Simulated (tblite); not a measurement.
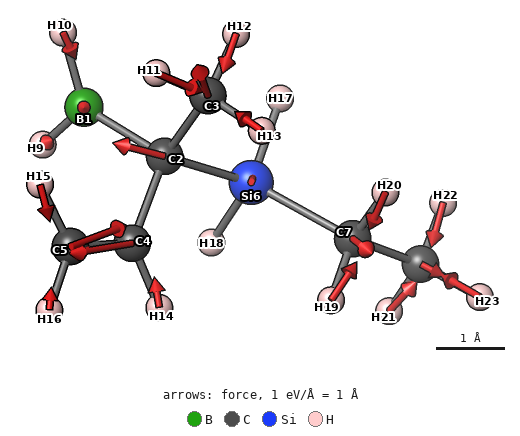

Starting geometry of C$_{6}$H$_{15}$BSi with the computed forces as red arrows. Style: ball-and-stick. Shown at a tilt.

Theory: tblite, GFN2-xTB geometry optimisation, gas phase. 

### Is this structure relaxed? If not, where do the atoms go?

It isn't relaxed: the largest force vector, on a C atom, is 1.39 eV/Å. The final displacements have little in common with the starting forces (cosine between the two patterns 0.17). The energy falls by 9.25 kcal/mol in 180 geometry steps. The largest move after the best rigid fit is that of an H atom, 1.95 Å. Largest moves by element: H 1.95 Å, C 0.89 Å, B 0.29 Å, Si 0.14 Å. Some distances before and after: C–Si 1.885 → 1.955 Å, B–C 1.588 → 1.546 Å, C–C 1.516 → 1.489 Å, C–C 1.349 → 1.324 Å. Bond angles that change, for instance: B–C–Si 106.6° → 97.4°, C–C–H 120.2° → 114.2°, C–C–Si 109.3° → 104.6°. Among other motions, groups turn about C–C by about 70°, B–C by about 25°. The run took 2.9 s on 1 thread of Arm Neoverse N1, on a shared host.
